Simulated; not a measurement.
## NbBSe₄: single-point calculation

- system: NbBSe₄ (P2/m, 6 atoms in the cell)
- method: DFT, r2SCAN+rVV10, plane waves, PAW, no spin polarisation

The structure was built on a prototype by a generator; it need not be a known phase. The geometry comes from this level: r2scan-rvv10. Figures and captions count atoms from 1; the log counts them from 0 in places.

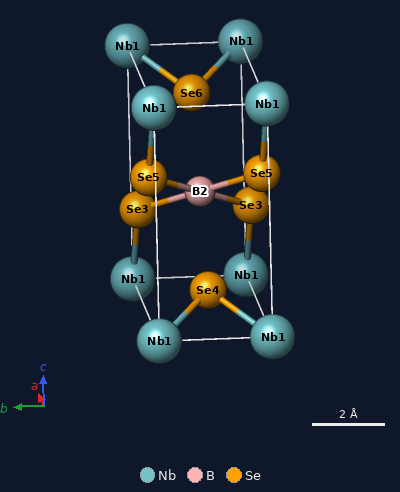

*The input geometry (ball-and-stick view of the cell of the calculation, seen at an oblique angle; atoms are numbered from 1 in the order of the input). An atom can appear more than once, as a periodic image.*

Input file:
```yaml
crystal:
  lattice:
    - [5.7657945483, 0.0, 1.2443957167]
    - [0.0, 3.2112647384, 0.0]
    - [-0.1670186533, 0.0, 6.6025960187]
  atoms:
    - { symbol: Nb, position: [0.0, 0.0, 0.0] }
    - { symbol: B, position: [0.5, 0.5, 0.5] }
    - { symbol: Se, position: [0.7296632696, 0.0, 0.3702353465] }
    - { symbol: Se, position: [0.2647230839, 0.5, 0.1395996287] }
    - { symbol: Se, position: [0.2703367304, 0.0, 0.6297646535] }
    - { symbol: Se, position: [0.7352769161, 0.5, 0.8604003713] }
kpoints:
  mp_grid: { grid: [6, 10, 4] }
  band_path:
    path:
      - [0.0, 0.0, 0.0]
      - [0.0, -0.5, 0.0]
      - [0.0, -0.5, -0.5]
      - [0.0, 0.0, -0.5]
      - [-0.5, 0.0, -0.5]
      - [-0.5, -0.5, -0.5]
      - [-0.5, -0.5, 0.0]
      - [-0.5, 0.0, 0.0]
    npoints: 1
hamiltonian:
  xc: r2scan
  dispersion: rvv10
scf:
  occupations: { method: fermi_dirac, width: 0.03 }
  n_extra_bands: 5
output:
  forces: true
  stress: true
  eigenvalues: true
  write_density: true
  write_potential: true
  elf: true
  volumetric_format: npy
```

Machine: 2 threads of Arm Neoverse N1, 24 GiB of memory available, shared host.

Run as:
```bash
dft run input.yaml --threads 2 --pin off --max-ram 2211MiB --backend cpu --events-out ev --progress --plain --runs-dir out
```

What the program printed:
```
scf.n_extra_bands = 5 over 40 filled bands (N_el = 80.0): the run solves 45 bands
Engine: dft, aarch64-unknown-linux-gnu
Pseudopotentials: kind: paw
Pseudopotential: Nb, paw, valence charge 13, recommended cutoff 500 eV (meta_gga), Nb.paw
Pseudopotential: B, paw, valence charge 3, recommended cutoff 500 eV (meta_gga), B.paw
Pseudopotential: Se, paw, valence charge 16, recommended cutoff 500 eV (meta_gga), Se.paw
Functional definition: r2SCAN+rVV10
  parameter k0 = 0.174
  parameter k1 = 0.065
  parameter a1 = 4.9479
  exchange = r2scan_x(k0 = k0, k1 = k1, a1 = a1)
  correlation = r2scan_c + rvv10(11.95, 0.0093)
Crystal: 6 atoms, lattice volume = 122.918 Å³
Basis set: ecut = 500 eV, 3113 PW (Γ), exchange–correlation on 200×108×216 points (64 copies of the dense FFT grid, shifted against one another)
Bands: 45, of which v1, the nominal top of the filled ones, is band 40 counted from 1 (39 counted from 0)
Symmetry: 4 space group operations
Space group: P2/m (ITA 10), of the structure as read, at distance tolerance 5.0e-5 Å
k-points: 84 of 240
Non-local potential: Nb, projectors of the file, l = 0: 3, l = 1: 2, l = 2: 2, l = 3: 1
Non-local potential: B, projectors of the file, l = 0: 2, l = 1: 2, l = 2: 1
Non-local potential: Se, projectors of the file, l = 0: 2, l = 1: 2, l = 2: 3, l = 3: 1
PAW form: soft (Blöchl's): semilocal exchange-correlation on the pseudo side does not see the compensation charge
rVV10 density: all electrons in the spheres
PAW frozen core: Nb, regenerated for the run's functional (the file was generated under x = pbe(κ = 0.804, μ = 0.2195149727645171), c = pbe(β = 0.06672455060314922))
PAW frozen core: B, regenerated for the run's functional (the file was generated under x = pbe(κ = 0.804, μ = 0.2195149727645171), c = pbe(β = 0.06672455060314922))
PAW frozen core: Se, regenerated for the run's functional (the file was generated under x = pbe(κ = 0.804, μ = 0.2195149727645171), c = pbe(β = 0.06672455060314922))
PAW one-centre angular grid: Nb, 590 points (default); XC on 160 Gauss nodes
PAW one-centre angular grid: B, 302 points (default); XC on 160 Gauss nodes
PAW one-centre angular grid: Se, 590 points (default); XC on 160 Gauss nodes
Initial density: superposition of atomic densities (neutral atoms: chi_scale 0, normalization atom), corrected by the library's trained network
Initial wavefunctions: pseudopotential atomic-orbital guess
Functional: x = r2scan, c = r2scan + rvv10(b = 11.95, C = 0.0093); τ floored in thin density (d = 2e-4 eV/Å³)
SCF iter   1: F=—  HF=-26626.861839 eV  |F-HF|=—  |Δ(HF+E_count)|=         —  Δρ=1.52e-2  dr2=6.64e-1  dr2_τ=6.91e-2  ethr=1.77e-3  ⟨swp⟩=6.2  Hψ=13363  notcnv=0
preconditioner: auto → Kerker (q_TF=auto, 2.540 Å⁻¹)  [metal: Δε(μ)=0.040 eV  Ē_g=8.054 eV  σ=0.030 eV  W_gap=0.32  n_scr=38 (ndim 8)  ℏωp=18.9 eV  f_vac=0.022  D(μ)=0.42/eV (n_scr^D=0)]
SCF iter   2: F=—  HF=-26626.811005 eV  |F-HF|=—  |Δ(HF+E_count)|=   5.08e-2  Δρ=5.00e-3  dr2=4.43e-2  dr2_τ=1.62e-2  ethr=8.30e-4  ⟨swp⟩=2.0  Hψ=5157  notcnv=0  defer=15
preconditioner: auto → LDOS  [metal: Δε(μ)=0.011 eV  Ē_g=7.913 eV  σ=0.030 eV  W_gap=0.09  n_scr=38 (ndim 8)  ℏωp=18.9 eV  f_vac=0.024  D(μ)=0.64/eV (n_scr^D=2)  β→1.0]
SCF iter   3: F=—  HF=-26626.814213 eV  |F-HF|=—  |Δ(HF+E_count)|=   3.21e-3  Δρ=2.95e-3  dr2=3.47e-2  dr2_τ=1.66e-3  ethr=5.53e-5  ⟨swp⟩=3.1  Hψ=7200  notcnv=0  defer=15
SCF iter   4: F=—  HF=-26626.809437 eV  |F-HF|=—  |Δ(HF+E_count)|=   4.78e-3  Δρ=1.14e-3  dr2=5.11e-3  dr2_τ=1.31e-4  ethr=4.33e-5  ⟨swp⟩=3.0  Hψ=5277  notcnv=0  defer=15
SCF iter   5: F=—  HF=-26626.808823 eV  |F-HF|=—  |Δ(HF+E_count)|=   6.14e-4  Δρ=3.05e-4  dr2=1.35e-4  dr2_τ=1.11e-5  ethr=6.39e-6  ⟨swp⟩=2.0  Hψ=5129  notcnv=0  defer=15
SCF iter   6: F=—  HF=-26626.808867 eV  |F-HF|=—  |Δ(HF+E_count)|=   4.38e-5  Δρ=9.43e-5  dr2=1.28e-5  dr2_τ=6.63e-7  ethr=1.68e-7  ⟨swp⟩=2.0  Hψ=4904  notcnv=0  defer=15
SCF iter   7: F=—  HF=-26626.808871 eV  |F-HF|=—  |Δ(HF+E_count)|=   4.25e-6  Δρ=3.10e-5  dr2=8.81e-7  dr2_τ=5.04e-8  ethr=1.60e-8  ⟨swp⟩=2.0  Hψ=4931  notcnv=0  defer=15
SCF iter   8: F=-26626.808872 eV  HF=-26626.808872 eV  |F-HF|=6.18e-8  |Δ(HF+E_count)|=   6.51e-7  Δρ=8.82e-6  dr2=5.20e-8  dr2_τ=3.36e-9  ethr=1.25e-10  ⟨swp⟩=10.7  Hψ=30693  notcnv=0
SCF 1 converged in 8 iterations: F = -26626.808872 eV  dr2 = 5.20e-8
  Residual-converged pass: ⟨swp⟩=1.0  Hψ=4116  notcnv=0  max |occ|·‖R‖ = 7.1e-9 eV (tolerance 1.0e-8 eV)  dr2=5.20e-8  dr2_τ=3.36e-9  dr2_onsite=5.03e-9  max |Δocc| = 2.5e-11
  greatest PAW one-centre occupation: 1.000 electrons in one spin orbital (limit 2), on the Nb atom at site 0 (counted from 0), in its partial waves of l = 0
```

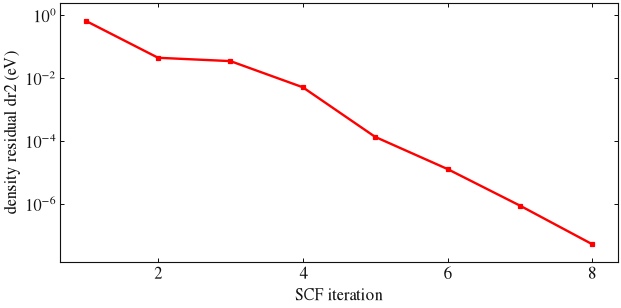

*Convergence of the self-consistent field: density residual dr2 against the SCF iteration.*

The residual falls at every step.

```
NSCF: frozen V_eff on 8 k-points
SCF converged after 8 iterations
Free energy (F): -26626.808872 eV
Harris-Foulkes:  -26626.808872 eV  (|F-HF|=6.18e-8)
Internal energy: -26626.806967 eV  (E = F + TS)
E sigma→0 (E₀):  -26626.807919 eV
Entropy (-TS):   -0.001905 eV (-0.317 meV/atom)
Fermi energy:    9.876001 eV
--- Per-component energies (eV) ---
  E_band       = -1667.383741
  E_kinetic    = 909.590945
  E_local      = -10485.598520  (includes V_loc(G=0)·N_el)
  E_nonlocal   = -2250.005434
  E_hartree    = 5050.616147
  E_xc         = -585.213388
  E_vxc        = -695.628560  (∫ρ·V_xc dr)
  E_paw        = -10870.440240  (= ΣΔE_a)
  E_vpaw       = 715.824823  (= ΣTr[D̂ρ^β])
  E_aug_tail   = -0.000826  (compensation charges beyond the density's cutoff)
  E_vtau       = 37.199277  (kinetic-family band-sum trace: ∫τ·v_τ [+ j·A + Jᵃ·Aᵃ] dr)
  E_ewald      = -8388.485696
  E_core_change = -7.269954  (= ΣΔE_core)
  E_smearing   = -0.001905  (= −TS)
  E_closure    = 0.000000  (closes the sum)
  Σ components = -26626.808872   (vs F -26626.808872, Δ=0.00e0)
--- Forces (eV/Å), atoms counted from 1 ---
  atom   1  Nb    -0.00000000     0.00000000     0.00000000
  atom   2  B     -0.00000000    -0.00000000     0.00000000
  atom   3  Se    -0.00310507    -0.00000000     0.00141484
  atom   4  Se     0.00769893    -0.00000000    -0.01783362
  atom   5  Se     0.00310507     0.00000000    -0.00141484
  atom   6  Se    -0.00769893     0.00000000     0.01783362
  max |Σ_I F_I| component: 2.37e-30 eV/Å
--- Stress (GPa, compression-positive) ---
       -0.040980      -0.000000       0.002380
       -0.000000       0.248758       0.000000
        0.002380       0.000000      -0.022091
  P = ⅓ Tr σ = 0.0619 GPa (0.619 kbar)
--- Band table (eV; the first three rows and the last of 84) ---
  k-point 0: bands = ["-47.6343", "-38.9509", "-38.9465", "-38.9452", "-38.9428", "-38.8575", "-38.8573", "-38.8259", "-38.8232", "-38.8112", "-38.8066", "-38.7827", "-38.7795", "-38.7775", "-38.7760", "-38.7514", "-38.7510", "-38.7319", "-38.7305", "-38.7245", "-38.7226", "-23.0575", "-23.0047", "-22.8085", "-6.1454", "-4.3924", "-4.0229", "-3.3810", "2.1258", "4.4800", "4.5056", "5.1071", "6.5603", "6.7871", "7.6353", "8.1627", "8.9579", "9.0817", "9.5791", "9.6782", "10.0859", "11.1612", "11.7862", "11.8355", "12.9092"]
  k-point 1: bands = ["-47.6343", "-38.9510", "-38.9465", "-38.9451", "-38.9428", "-38.8575", "-38.8573", "-38.8258", "-38.8233", "-38.8113", "-38.8066", "-38.7827", "-38.7795", "-38.7775", "-38.7760", "-38.7514", "-38.7510", "-38.7319", "-38.7305", "-38.7245", "-38.7226", "-23.0575", "-23.0047", "-22.8085", "-6.0557", "-4.6108", "-4.0074", "-3.3302", "2.3987", "4.2103", "4.9069", "5.4242", "6.2666", "6.7634", "7.6507", "7.8388", "8.1762", "9.1748", "9.3368", "9.7124", "10.1379", "11.4215", "11.4270", "11.8305", "12.7495"]
  k-point 2: bands = ["-47.6343", "-38.9511", "-38.9465", "-38.9450", "-38.9428", "-38.8575", "-38.8573", "-38.8257", "-38.8234", "-38.8113", "-38.8066", "-38.7827", "-38.7795", "-38.7775", "-38.7760", "-38.7514", "-38.7510", "-38.7319", "-38.7305", "-38.7245", "-38.7226", "-23.0575", "-23.0047", "-22.8085", "-5.9431", "-4.8242", "-4.0093", "-3.2880", "2.7464", "4.0050", "5.0583", "5.9833", "6.6461", "6.7410", "6.8635", "7.2279", "7.6650", "9.1749", "9.2251", "9.8111", "10.3794", "10.9238", "11.5993", "12.2429", "12.4967"]
  k-point 83: bands = ["-47.6041", "-38.9484", "-38.9452", "-38.9449", "-38.9393", "-38.8591", "-38.8588", "-38.8258", "-38.8230", "-38.8100", "-38.8056", "-38.7793", "-38.7775", "-38.7773", "-38.7737", "-38.7536", "-38.7508", "-38.7319", "-38.7306", "-38.7233", "-38.7219", "-23.1881", "-23.0225", "-22.9280", "-4.3304", "-3.6423", "-2.6755", "-2.5745", "0.6559", "3.1601", "3.5580", "4.7287", "4.8392", "5.4329", "6.8494", "7.4843", "8.0761", "8.1926", "9.1447", "9.4667", "9.5325", "10.3820", "11.1061", "11.3573", "12.7101"]
```

File rho_z.tsv:
```
# z_ang	rho[e/angstrom^3]
# format = dft-planar-average/11
# lattice	5.765794548	0.000000000	1.244395717
# lattice	0.000000000	3.211264738	0.000000000
# lattice	-0.167018653	0.000000000	6.602596019
# sites	6
# site	41	0.000000000	0.000000000	0.000000000
# site	5	2.799387947	1.605632369	3.923495868
# site	34	4.145252293	0.000000000	3.352504272
# site	34	1.503023172	1.605632369	1.251140224
# site	34	1.453523602	0.000000000	4.494487463
# site	34	4.095752723	1.605632369	6.595851511
0.000000	6.856381e-1
0.122309	6.814280e-1
0.244619	6.722184e-1
0.366928	6.703527e-1
0.489238	7.065594e-1
0.611547	8.179231e-1
0.733856	9.924271e-1
0.856166	1.129680e0
0.978475	1.108157e0
1.100785	9.161678e-1
1.223094	6.634355e-1
1.345404	4.601927e-1
1.467713	3.398588e-1
1.590022	2.830117e-1
1.712332	2.681573e-1
1.834641	2.912731e-1
1.956951	3.658950e-1
2.079260	5.178221e-1
2.201569	7.476507e-1
2.323879	9.813296e-1
2.446188	1.087620e0
2.568498	9.961913e-1
2.690807	7.770108e-1
2.813116	5.587609e-1
2.935426	4.121081e-1
3.057735	3.352152e-1
3.180045	3.024469e-1
3.302354	2.940324e-1
3.424663	3.024469e-1
3.546973	3.352152e-1
3.669282	4.121081e-1
3.791592	5.587609e-1
3.913901	7.770108e-1
4.036211	9.961913e-1
4.158520	1.087620e0
4.280829	9.813296e-1
4.403139	7.476507e-1
4.525448	5.178221e-1
4.647758	3.658950e-1
4.770067	2.912731e-1
4.892376	2.681573e-1
5.014686	2.830117e-1
5.136995	3.398588e-1
5.259305	4.601927e-1
5.381614	6.634355e-1
5.503923	9.161678e-1
5.626233	1.108157e0
5.748542	1.129680e0
5.870852	9.924271e-1
5.993161	8.179231e-1
6.115470	7.065594e-1
6.237780	6.703527e-1
6.360089	6.722184e-1
6.482399	6.814280e-1
```

File v_z.tsv:
```
# z_ang	v_es[eV]	v_tot[eV]
# format = dft-planar-average/11
# xc	r2scan
# density_cutoff_ev	2500
# datasets	Nb=:simpson_from_first_knot:soft:shift=0	B=:simpson_from_first_knot:soft:shift=0	Se=:simpson_from_first_knot:soft:shift=0
# lattice	5.765794548	0.000000000	1.244395717
# lattice	0.000000000	3.211264738	0.000000000
# lattice	-0.167018653	0.000000000	6.602596019
# sites	6
# site	41	0.000000000	0.000000000	0.000000000
# site	5	2.799387947	1.605632369	3.923495868
# site	34	4.145252293	0.000000000	3.352504272
# site	34	1.503023172	1.605632369	1.251140224
# site	34	1.453523602	0.000000000	4.494487463
# site	34	4.095752723	1.605632369	6.595851511
0.000000	-3.404632e-2	-1.286024e1
0.122309	3.092766e-2	-1.275916e1
0.244619	3.682007e-1	-1.231474e1
0.366928	1.153461e0	-1.132075e1
0.489238	2.324322e0	-9.788534e0
0.611547	3.689343e0	-8.011126e0
0.733856	5.049797e0	-6.265348e0
0.856166	6.242052e0	-4.739900e0
0.978475	7.166130e0	-3.596054e0
1.100785	7.812724e0	-2.787879e0
1.223094	8.240840e0	-2.237556e0
1.345404	8.506660e0	-1.860265e0
1.467713	8.599536e0	-1.686275e0
1.590022	8.567026e0	-1.619501e0
1.712332	8.601938e0	-1.465755e0
1.834641	8.785555e0	-1.197804e0
1.956951	8.971185e0	-9.357733e-1
2.079260	9.041896e0	-8.351167e-1
2.201569	9.022588e0	-8.863712e-1
2.323879	8.922837e0	-1.012386e0
2.446188	8.741292e0	-1.246330e0
2.568498	8.440900e0	-1.631067e0
2.690807	7.938352e0	-2.256223e0
2.813116	7.236139e0	-3.094562e0
2.935426	6.477927e0	-3.977541e0
3.057735	5.877962e0	-4.686945e0
3.180045	5.544268e0	-5.076613e0
3.302354	5.441569e0	-5.215702e0
3.424663	5.544268e0	-5.076613e0
3.546973	5.877962e0	-4.686945e0
3.669282	6.477927e0	-3.977541e0
3.791592	7.236139e0	-3.094562e0
3.913901	7.938352e0	-2.256223e0
4.036211	8.440900e0	-1.631067e0
4.158520	8.741292e0	-1.246330e0
4.280829	8.922837e0	-1.012386e0
4.403139	9.022588e0	-8.863712e-1
4.525448	9.041896e0	-8.351167e-1
4.647758	8.971185e0	-9.357733e-1
4.770067	8.785555e0	-1.197804e0
4.892376	8.601938e0	-1.465755e0
5.014686	8.567026e0	-1.619501e0
5.136995	8.599536e0	-1.686275e0
5.259305	8.506660e0	-1.860265e0
5.381614	8.240840e0	-2.237556e0
5.503923	7.812724e0	-2.787879e0
5.626233	7.166130e0	-3.596054e0
5.748542	6.242052e0	-4.739900e0
5.870852	5.049797e0	-6.265348e0
5.993161	3.689343e0	-8.011126e0
6.115470	2.324322e0	-9.788534e0
6.237780	1.153461e0	-1.132075e1
6.360089	3.682007e-1	-1.231474e1
6.482399	3.092766e-2	-1.275916e1
```

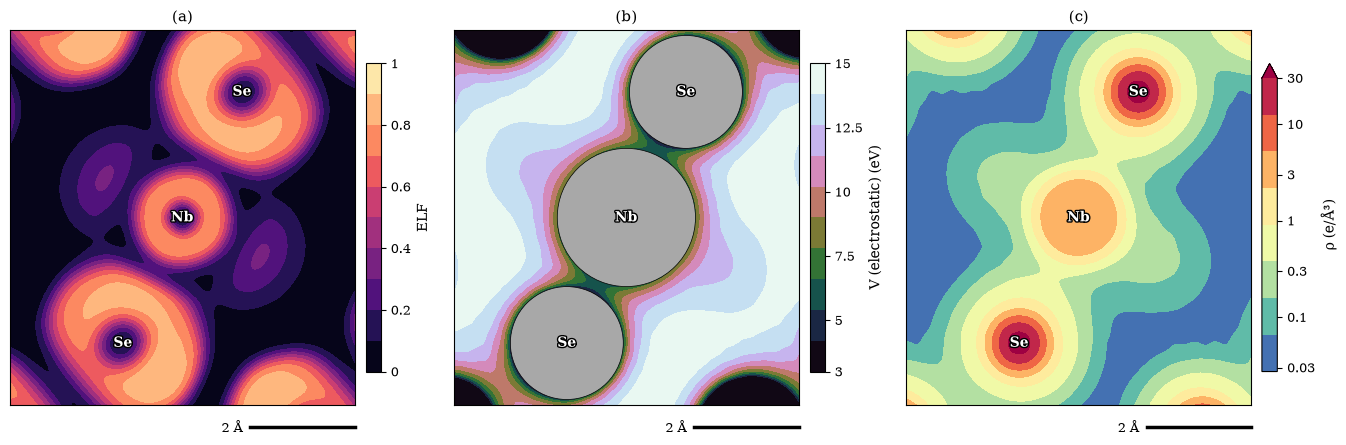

*(a) electron localisation function; (b) electrostatic potential energy of an electron; (c) valence electron density on the (010) plane of the conventional cell. Grey discs, where drawn, cover atomic cores.*

The section cuts through Nb and Se sites. Nb–Se (2.66 Å): ρ is about 0.41 e/Å³ halfway; the ELF is about 0.45 at the midpoint. Away from the nuclei the density in this plane falls to 0.03 e/Å³ at its lowest. The strong features right at Nb lie inside the PAW spheres (semicore, d or f shells) and say nothing about bonding. Outside the cores the potential energy rises away from the atoms and is highest about 2.0 Å from the nearest atoms; outside the discs it spans about 11 eV, and its zero is arbitrary. Core electrons are frozen (PAW), so the fields are smoothed inside the atomic spheres.

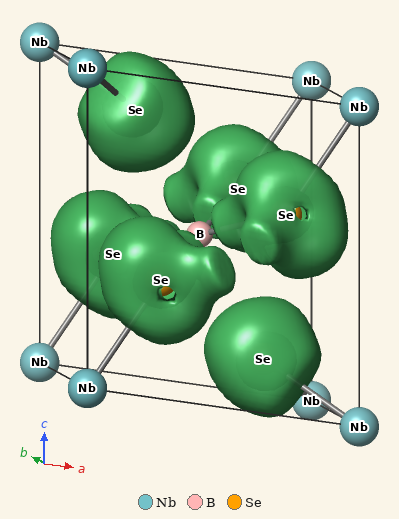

*Isosurface of the electron localisation function at 0.7 (green), seen slightly off an axis. Only the valence region is drawn (cores and ρ < 0.01 e/Å³ removed). Sticks mark near contacts. The outline is the cell set on symmetry axes.*

Along the contacts the grid gives the following. B–Se (2.17 Å): the ELF peaks at about 0.85 between the atoms, which marks a covalent bond. Nb–Se (2.53 Å): the ELF is about 0.40 at the midpoint.

Results in brief:

```json
{"quantity": "outcome", "value": "converged"}
{"quantity": "space group (tolerance 0.01 Å)", "value": "P2/m (10)"}
{"quantity": "electrons treated", "value": "80"}
{"quantity": "free energy", "value": "−26626.8089 eV"}
{"quantity": "Fermi energy", "value": "9.876 eV"}
{"quantity": "band gap", "value": "none (metallic)"}
{"quantity": "pressure", "value": "0.06 GPa"}
{"quantity": "largest force (length of the vector)", "value": "0.019 eV/Å"}
{"quantity": "wall time", "value": "93 s (CPU time 3.1 min)"}
{"quantity": "peak memory", "value": "0.99 GiB"}
```
